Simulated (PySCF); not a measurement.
# C₃H₇PSi: core binding energies at several levels of theory, part 3 of 4

PySCF 2.14.0. Atoms count from 0.

## Step 6: X-ray photoelectron lines: HF, X2C

Job settings and geometry (Å):

```
{"job": {"kind": "xps", "xc": "HF"}, "charge": 0, "multiplicity": 1}
C      2.427155    -1.335903    -0.682562
C      1.435676    -0.796220    -0.226948
Si    -0.058094     0.040429     0.441242
C     -1.606632    -0.719012    -0.291397
P      0.083964     2.211892    -0.196864
H      3.303584    -1.814264    -1.083673
H     -0.046861    -0.114697     1.927761
H     -1.669934    -1.787245    -0.033817
H     -1.596242    -0.625472    -1.387803
H     -2.507361    -0.216047     0.093049
H     -0.900803     2.637949     0.750058
H      1.175459     2.491323     0.681772
```

Level: delta-SCF UKS HF, pcX-2 on the ionised atom, pcseg-1 elsewhere, spin-free X2C.

What it wrote:

```text
ground state, core basis on atom 0 (C), 144 functions
  cycle   1  E = -748.52828201  |g| = 3.61e-01
  cycle   2  E = -748.58394824  |g| = 1.02e-01
  cycle   3  E = -748.58882920  |g| = 3.47e-02
  cycle   4  E = -748.58934557  |g| = 9.54e-03
  cycle   5  E = -748.58937989  |g| = 3.91e-03
  cycle   6  E = -748.58938631  |g| = 1.16e-03
  cycle   7  E = -748.58938716  |g| = 2.85e-04
  E(ground) = -748.58938716 Eh
hole in C 1s of atom 0
  cycle   1  E = -737.33749367  |g| = 1.49e+00
  cycle   2  E = -737.57799987  |g| = 9.73e-01
  cycle   3  E = -737.89165482  |g| = 2.09e-01
  cycle   4  E = -737.91107235  |g| = 5.70e-02
  cycle   5  E = -737.91361864  |g| = 2.77e-02
  cycle   6  E = -737.91605556  |g| = 2.49e-02
  cycle   7  E = -737.91967769  |g| = 2.20e-02
  cycle   8  E = -737.92531755  |g| = 1.46e-02
  cycle   9  E = -737.92565810  |g| = 2.09e-03
  cycle  10  E = -737.92566894  |g| = 6.52e-04
  cycle  11  E = -737.92566953  |g| = 2.66e-04
  E(ion) = -737.92566953 Eh   <S^2> = 1.2103   hole on atom = 1.000   binding energy = 290.175 eV
ground state, core basis on atom 1 (C), 144 functions
  cycle   1  E = -748.59103338  |g| = 2.74e-02
  cycle   2  E = -748.59110894  |g| = 9.08e-03
  cycle   3  E = -748.59112343  |g| = 5.78e-03
  cycle   4  E = -748.59113146  |g| = 3.54e-04
  E(ground) = -748.59113146 Eh
hole in C 1s of atom 1
  cycle   1  E = -737.36244164  |g| = 1.49e+00
  cycle   2  E = -737.57292387  |g| = 9.90e-01
  cycle   3  E = -737.90469109  |g| = 2.30e-01
  cycle   4  E = -737.92743771  |g| = 5.07e-02
  cycle   5  E = -737.92966819  |g| = 2.69e-02
  cycle   6  E = -737.93190234  |g| = 2.50e-02
  cycle   7  E = -737.93545312  |g| = 2.30e-02
  cycle   8  E = -737.94264658  |g| = 1.59e-02
  cycle   9  E = -737.94275406  |g| = 4.90e-03
  cycle  10  E = -737.94285629  |g| = 2.60e-03
  cycle  11  E = -737.94284837  |g| = 2.57e-03
  cycle  12  E = -737.94287985  |g| = 2.72e-04
  cycle  13  E = -737.94287959  |g| = 3.06e-04
  E(ion) = -737.94287959 Eh   <S^2> = 1.2532   hole on atom = 1.000   binding energy = 289.754 eV
ground state, core basis on atom 2 (Si), 155 functions
  cycle   1  E = -748.65623730  |g| = 7.34e-02
  cycle   2  E = -748.65646420  |g| = 8.03e-03
  cycle   3  E = -748.65647810  |g| = 3.04e-03
  cycle   4  E = -748.65648055  |g| = 1.06e-03
  cycle   5  E = -748.65648097  |g| = 4.43e-04
  E(ground) = -748.65648097 Eh
hole in Si 1s of atom 2
  cycle   1  E = -679.69596457  |g| = 4.32e+00
  cycle   2  E = -680.60354330  |g| = 1.06e+00
  cycle   3  E = -680.74325825  |g| = 1.88e-01
  cycle   4  E = -680.75718677  |g| = 8.87e-02
  cycle   5  E = -680.76129615  |g| = 1.30e-02
  cycle   6  E = -680.76142095  |g| = 4.25e-03
  cycle   7  E = -680.76145605  |g| = 2.01e-03
  cycle   8  E = -680.76146756  |g| = 1.27e-03
  cycle   9  E = -680.76147422  |g| = 8.77e-04
  cycle  10  E = -680.76147841  |g| = 7.07e-04
  cycle  11  E = -680.76148113  |g| = 6.61e-04
  cycle  12  E = -680.76148442  |g| = 6.21e-04
  cycle  13  E = -680.76149172  |g| = 5.41e-04
  cycle  14  E = -680.76149970  |g| = 4.40e-04
  E(ion) = -680.76149970 Eh   <S^2> = 0.7576   hole on atom = 1.000   binding energy = 1847.517 eV
hole in Si 2p of atom 2
  cycle   1  E = -744.40852400  |g| = 1.21e+00
  cycle   2  E = -744.67039400  |g| = 4.78e-01
  cycle   3  E = -744.73667963  |g| = 1.08e-01
  cycle   4  E = -744.74224898  |g| = 3.72e-02
  cycle   5  E = -744.74311382  |g| = 9.33e-03
  cycle   6  E = -744.74322421  |g| = 4.47e-03
  cycle   7  E = -744.74327778  |g| = 2.47e-03
  cycle   8  E = -744.74329976  |g| = 1.79e-03
  cycle   9  E = -744.74331607  |g| = 1.47e-03
  cycle  10  E = -744.74333004  |g| = 1.34e-03
  cycle  11  E = -744.74334508  |g| = 1.24e-03
  cycle  12  E = -744.74336533  |g| = 1.14e-03
  cycle  13  E = -744.74339201  |g| = 9.84e-04
  cycle  14  E = -744.74343410  |g| = 5.53e-04
  cycle  15  E = -744.74344459  |g| = 2.46e-04
  E(ion) = -744.74344459 Eh   <S^2> = 0.7836   hole on atom = 1.002   binding energy = 106.479 eV
  2p3/2 = 106.268 eV   2p1/2 = 106.862 eV
ground state, core basis on atom 3 (C), 144 functions
  cycle   1  E = -748.58581967  |g| = 2.45e-02
  cycle   2  E = -748.58588707  |g| = 3.23e-03
  cycle   3  E = -748.58589095  |g| = 1.16e-03
  cycle   4  E = -748.58589144  |g| = 4.26e-04
  E(ground) = -748.58589144 Eh
hole in C 1s of atom 3
  cycle   1  E = -737.36172282  |g| = 1.49e+00
  cycle   2  E = -737.72737520  |g| = 7.60e-01
  cycle   3  E = -737.91882120  |g| = 9.85e-02
  cycle   4  E = -737.92297603  |g| = 2.38e-02
  cycle   5  E = -737.92346845  |g| = 1.63e-02
  cycle   6  E = -737.92384592  |g| = 8.37e-03
  cycle   7  E = -737.92401649  |g| = 2.52e-03
  cycle   8  E = -737.92402980  |g| = 8.79e-04
  cycle   9  E = -737.92403124  |g| = 3.92e-04
  E(ion) = -737.92403124 Eh   <S^2> = 0.7839   hole on atom = 1.000   binding energy = 290.124 eV
ground state, core basis on atom 4 (P), 155 functions
  cycle   1  E = -748.68165341  |g| = 8.42e-02
  cycle   2  E = -748.68183102  |g| = 7.65e-03
  cycle   3  E = -748.68184173  |g| = 2.51e-03
  cycle   4  E = -748.68184360  |g| = 8.39e-04
  cycle   5  E = -748.68184392  |g| = 3.53e-04
  E(ground) = -748.68184392 Eh
hole in P 1s of atom 4
  cycle   1  E = -668.52637494  |g| = 4.68e+00
  cycle   2  E = -669.52237924  |g| = 1.08e+00
  cycle   3  E = -669.64454176  |g| = 1.04e-01
  cycle   4  E = -669.64756449  |g| = 2.13e-02
  cycle   5  E = -669.64777521  |g| = 8.15e-03
  cycle   6  E = -669.64782603  |g| = 3.87e-03
  cycle   7  E = -669.64784818  |g| = 1.92e-03
  cycle   8  E = -669.64785978  |g| = 9.71e-04
  cycle   9  E = -669.64786307  |g| = 4.36e-04
  E(ion) = -669.64786307 Eh   <S^2> = 0.7550   hole on atom = 1.000   binding energy = 2150.624 eV
hole in P 2p of atom 4
  cycle   1  E = -743.31095406  |g| = 1.34e+00
  cycle   2  E = -743.64416554  |g| = 4.73e-01
  cycle   3  E = -743.68750104  |g| = 3.02e-02
  cycle   4  E = -743.68806386  |g| = 1.65e-02
  cycle   5  E = -743.68823256  |g| = 7.16e-03
  cycle   6  E = -743.68829458  |g| = 3.38e-03
  cycle   7  E = -743.68831873  |g| = 1.82e-03
  cycle   8  E = -743.68832692  |g| = 1.55e-03
  cycle   9  E = -743.68832644  |g| = 7.02e-04
  cycle  10  E = -743.68832763  |g| = 3.02e-04
  E(ion) = -743.68832763 Eh   <S^2> = 0.7603   hole on atom = 1.002   binding energy = 135.880 eV
  2p3/2 = 135.608 eV   2p1/2 = 136.460 eV
```

It took 34 s on 1 thread of Arm Neoverse V1, shared host; peak memory 0.57 GiB.

Binding energies by hole, beside the orbital energy of the ground state; the difference holds orbital relaxation and, for a density functional, its self-interaction error:

```csv
hole,stands for,environment,ΔSCF (eV; 2p as the shell's mean),−ε (eV),⟨S²⟩
C1s on C0,C0,terminal alkyne carbon,290.17 (doubtful),306.2,1.210
C1s on C1,C1,alkyne carbon,289.75 (doubtful),305.5,1.253
Si1s on Si2,Si2,"silicon bonded to 2 C, P, H",1847.52,1876.5,0.758
Si2p on Si2,Si2,"silicon bonded to 2 C, P, H",106.47,115.6,0.784
C1s on C3,C3,methyl carbon bonded to Si,290.12,305.4,0.784
P1s on P4,P4,"phosphorus bonded to Si, 2 H",2150.62,2181.1,0.755
P2p on P4,P4,"phosphorus bonded to Si, 2 H",135.89,146.2,0.760
```

Doubtful: the ion did not converge, its hole moved, or its ⟨S²⟩ is well above 0.75.

With the spin-orbit splitting: Si2 2p3/2 106.27, 2p1/2 106.86 eV; P4 2p3/2 135.61, 2p1/2 136.46 eV. The table gives each 2p level as the mean over the whole 2p shell (two parts 2p3/2, one part 2p1/2), which differs a little from the single hole in the log.

## Step 7: Core holes by ΔSCF: SCAN, X2C

The job, as its differences from that of step 6:

```diff
@@ -1,2 +1,2 @@
-{"job": {"kind": "xps", "xc": "HF"}, "charge": 0, "multiplicity": 1}
+{"job": {"kind": "xps", "basis": "pcX-1"}, "charge": 0, "multiplicity": 1}
 C      2.427155    -1.335903    -0.682562
```

Level: delta-SCF UKS SCAN, pcX-1 on the ionised atom, pcseg-1 elsewhere, spin-free X2C.

What it wrote:

```text
ground state, core basis on atom 0 (C), 123 functions
  cycle   1  E = -750.47991832  |g| = 5.29e-01
  cycle   2  E = -750.41989872  |g| = 6.80e-01
  cycle   3  E = -750.54304234  |g| = 2.36e-01
  cycle   4  E = -750.55771320  |g| = 4.73e-02
  cycle   5  E = -750.55832016  |g| = 1.29e-02
  cycle   6  E = -750.55836984  |g| = 3.38e-03
  cycle   7  E = -750.55837014  |g| = 1.38e-03
  cycle   8  E = -750.55837133  |g| = 1.72e-04
  E(ground) = -750.61680505 Eh
hole in C 1s of atom 0
  cycle   1  E = -739.30566693  |g| = 1.50e+00
  cycle   2  E = -735.77370209  |g| = 2.46e+00
  cycle   3  E = -739.43897344  |g| = 7.77e-01
  cycle   4  E = -739.62589340  |g| = 7.30e-01
  cycle   5  E = -739.83894106  |g| = 2.97e-01
  cycle   6  E = -739.88324699  |g| = 5.74e-02
  cycle   7  E = -739.88550158  |g| = 1.96e-02
  cycle   8  E = -739.88596216  |g| = 9.70e-03
  cycle   9  E = -739.88614941  |g| = 6.67e-03
  cycle  10  E = -739.88625461  |g| = 4.03e-03
  cycle  11  E = -739.88628970  |g| = 1.88e-03
  cycle  12  E = -739.88629377  |g| = 8.37e-04
  cycle  13  E = -739.88629352  |g| = 3.67e-04
  E(ion) = -739.94373192 Eh   <S^2> = 0.8437   hole on atom = 1.000   binding energy = 290.429 eV
ground state, core basis on atom 1 (C), 123 functions
  cycle   1  E = -750.55630158  |g| = 6.55e-02
  cycle   2  E = -750.54817694  |g| = 1.85e-01
  cycle   3  E = -750.55729513  |g| = 9.52e-03
  cycle   4  E = -750.55732023  |g| = 3.87e-03
  cycle   5  E = -750.55732680  |g| = 7.17e-04
  cycle   6  E = -750.55732839  |g| = 2.10e-04
  E(ground) = -750.61561537 Eh
hole in C 1s of atom 1
  cycle   1  E = -739.31820815  |g| = 1.51e+00
  cycle   2  E = -736.77181401  |g| = 2.26e+00
  cycle   3  E = -739.56564779  |g| = 6.34e-01
  cycle   4  E = -739.70115939  |g| = 6.19e-01
  cycle   5  E = -739.85933060  |g| = 2.48e-01
  cycle   6  E = -739.88822542  |g| = 6.49e-02
  cycle   7  E = -739.89141341  |g| = 1.73e-02
  cycle   8  E = -739.89196296  |g| = 1.05e-02
  cycle   9  E = -739.89230972  |g| = 7.35e-03
  cycle  10  E = -739.89246426  |g| = 4.74e-03
  cycle  11  E = -739.89250051  |g| = 2.23e-03
  cycle  12  E = -739.89250756  |g| = 8.85e-04
  cycle  13  E = -739.89250867  |g| = 3.25e-04
  E(ion) = -739.94956591 Eh   <S^2> = 0.8660   hole on atom = 1.000   binding energy = 290.238 eV
ground state, core basis on atom 2 (Si), 135 functions
  cycle   1  E = -750.65312709  |g| = 1.85e-01
  cycle   2  E = -750.65010196  |g| = 1.17e-01
  cycle   3  E = -750.64343083  |g| = 1.93e-01
  cycle   4  E = -750.65364977  |g| = 1.30e-02
  cycle   5  E = -750.65369033  |g| = 4.39e-03
  cycle   6  E = -750.65369676  |g| = 5.00e-04
  cycle   7  E = -750.65369407  |g| = 2.77e-04
  E(ground) = -750.66936154 Eh
hole in Si 1s of atom 2
  cycle   1  E = -681.71088574  |g| = 4.35e+00
  cycle   2  E = -681.43323599  |g| = 2.26e+00
  cycle   3  E = -681.49938459  |g| = 1.38e+00
  cycle   4  E = -682.50492300  |g| = 6.90e-01
  cycle   5  E = -682.72880734  |g| = 2.89e-01
  cycle   6  E = -682.77641234  |g| = 5.41e-02
  cycle   7  E = -682.77846429  |g| = 1.70e-02
  cycle   8  E = -682.77867119  |g| = 6.05e-03
  cycle   9  E = -682.77869446  |g| = 1.63e-03
  cycle  10  E = -682.77869608  |g| = 5.67e-04
  cycle  11  E = -682.77869701  |g| = 3.18e-04
  E(ion) = -682.80392963 Eh   <S^2> = 0.7524   hole on atom = 1.000   binding energy = 1846.712 eV
hole in Si 2p of atom 2
  cycle   1  E = -746.36787164  |g| = 1.24e+00
  cycle   2  E = -745.86402843  |g| = 1.34e+00
  cycle   3  E = -746.38085119  |g| = 7.29e-01
  cycle   4  E = -746.66330761  |g| = 2.65e-01
  cycle   5  E = -746.69597448  |g| = 9.39e-02
  cycle   6  E = -746.70153792  |g| = 1.72e-02
  cycle   7  E = -746.70172971  |g| = 5.62e-03
  cycle   8  E = -746.70175151  |g| = 2.07e-03
  cycle   9  E = -746.70175283  |g| = 6.88e-04
  cycle  10  E = -746.70175281  |g| = 3.57e-04
  E(ion) = -746.72967648 Eh   <S^2> = 0.7519   hole on atom = 1.002   binding energy = 107.204 eV
  2p3/2 = 106.975 eV   2p1/2 = 107.596 eV
ground state, core basis on atom 3 (C), 123 functions
  cycle   1  E = -750.55522572  |g| = 4.47e-02
  cycle   2  E = -750.55456819  |g| = 6.33e-02
  cycle   3  E = -750.55552068  |g| = 2.74e-02
  cycle   4  E = -750.55571057  |g| = 7.11e-03
  cycle   5  E = -750.55572414  |g| = 1.58e-03
  cycle   6  E = -750.55572532  |g| = 3.32e-04
  E(ground) = -750.61342506 Eh
hole in C 1s of atom 3
  cycle   1  E = -739.31946154  |g| = 1.50e+00
  cycle   2  E = -738.68552443  |g| = 1.74e+00
  cycle   3  E = -739.79749246  |g| = 4.23e-01
  cycle   4  E = -739.74832919  |g| = 4.80e-01
  cycle   5  E = -739.88435768  |g| = 7.94e-02
  cycle   6  E = -739.88745811  |g| = 2.72e-02
  cycle   7  E = -739.88795269  |g| = 3.96e-03
  cycle   8  E = -739.88796517  |g| = 1.86e-03
  cycle   9  E = -739.88797066  |g| = 8.33e-04
  cycle  10  E = -739.88797051  |g| = 4.49e-04
  E(ion) = -739.94459880 Eh   <S^2> = 0.7672   hole on atom = 1.000   binding energy = 290.314 eV
ground state, core basis on atom 4 (P), 135 functions
  cycle   1  E = -750.67103526  |g| = 2.16e-01
  cycle   2  E = -750.67051073  |g| = 6.27e-02
  cycle   3  E = -750.67000203  |g| = 7.72e-02
  cycle   4  E = -750.67163802  |g| = 2.01e-02
  cycle   5  E = -750.67174353  |g| = 5.49e-03
  cycle   6  E = -750.67175241  |g| = 9.91e-04
  cycle   7  E = -750.67175222  |g| = 1.07e-04
  E(ground) = -750.69864324 Eh
hole in P 1s of atom 4
  cycle   1  E = -670.51782496  |g| = 4.71e+00
  cycle   2  E = -668.84326929  |g| = 2.48e+00
  cycle   3  E = -656.63600223  |g| = 3.24e+00
  cycle   4  E = -671.55469631  |g| = 4.36e-01
  cycle   5  E = -671.49801690  |g| = 5.40e-01
  cycle   6  E = -671.64470412  |g| = 2.15e-01
  cycle   7  E = -671.66698311  |g| = 6.10e-02
  cycle   8  E = -671.66910297  |g| = 1.27e-02
  cycle   9  E = -671.66918375  |g| = 5.63e-03
  cycle  10  E = -671.66920349  |g| = 7.18e-04
  cycle  11  E = -671.66920551  |g| = 2.74e-04
  E(ion) = -671.69796952 Eh   <S^2> = 0.7520   hole on atom = 1.000   binding energy = 2149.718 eV
hole in P 2p of atom 4
  cycle   1  E = -745.25313829  |g| = 1.37e+00
  cycle   2  E = -743.59296498  |g| = 1.67e+00
  cycle   3  E = -745.07412838  |g| = 8.60e-01
  cycle   4  E = -745.62069659  |g| = 1.90e-01
  cycle   5  E = -745.57389199  |g| = 3.51e-01
  cycle   6  E = -745.64141367  |g| = 5.66e-02
  cycle   7  E = -745.64307066  |g| = 1.97e-02
  cycle   8  E = -745.64331907  |g| = 4.34e-03
  cycle   9  E = -745.64332901  |g| = 1.84e-03
  cycle  10  E = -745.64333182  |g| = 6.59e-04
  cycle  11  E = -745.64333193  |g| = 2.46e-04
  E(ion) = -745.68246961 Eh   <S^2> = 0.7536   hole on atom = 1.002   binding energy = 136.497 eV
  2p3/2 = 136.271 eV   2p1/2 = 137.158 eV
```

Run time: 37 s. Hardware: 1 thread of Arm Neoverse V1, shared host; peak memory 0.45 GiB.

The holes in one table. −ε is the ground-state orbital energy:

```csv
hole,stands for,environment,ΔSCF (eV; 2p as the shell's mean),−ε (eV),⟨S²⟩
C1s on C0,C0,terminal alkyne carbon,290.43,273.8,0.844
C1s on C1,C1,alkyne carbon,290.24 (doubtful),273.4,0.866
Si1s on Si2,Si2,"silicon bonded to 2 C, P, H",1846.71,1793.8,0.752
Si2p on Si2,Si2,"silicon bonded to 2 C, P, H",107.18,96.7,0.752
C1s on C3,C3,methyl carbon bonded to Si,290.31,273.4,0.767
P1s on P4,P4,"phosphorus bonded to Si, 2 H",2149.72,2092.6,0.752
P2p on P4,P4,"phosphorus bonded to Si, 2 H",136.57,125.6,0.754
```

Doubtful: the ion did not converge, its hole moved, or its ⟨S²⟩ is well above 0.75. Rows just under that mark are hardly safer.

With the spin-orbit splitting: Si2 2p3/2 106.97, 2p1/2 107.60 eV; P4 2p3/2 136.27, 2p1/2 137.16 eV. The table gives each 2p level as the mean over the whole 2p shell (two parts 2p3/2, one part 2p1/2), which differs a little from the single hole in the log.

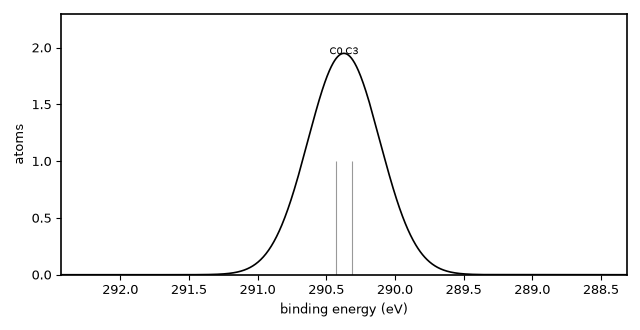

The C1s photoelectron lines, weighted by the number of atoms. Only 2 of the 3 C atoms are covered by sound results. Lines are broadened to a width of 0.60 eV (Gaussian).

(Continued in part 4 of 4.)
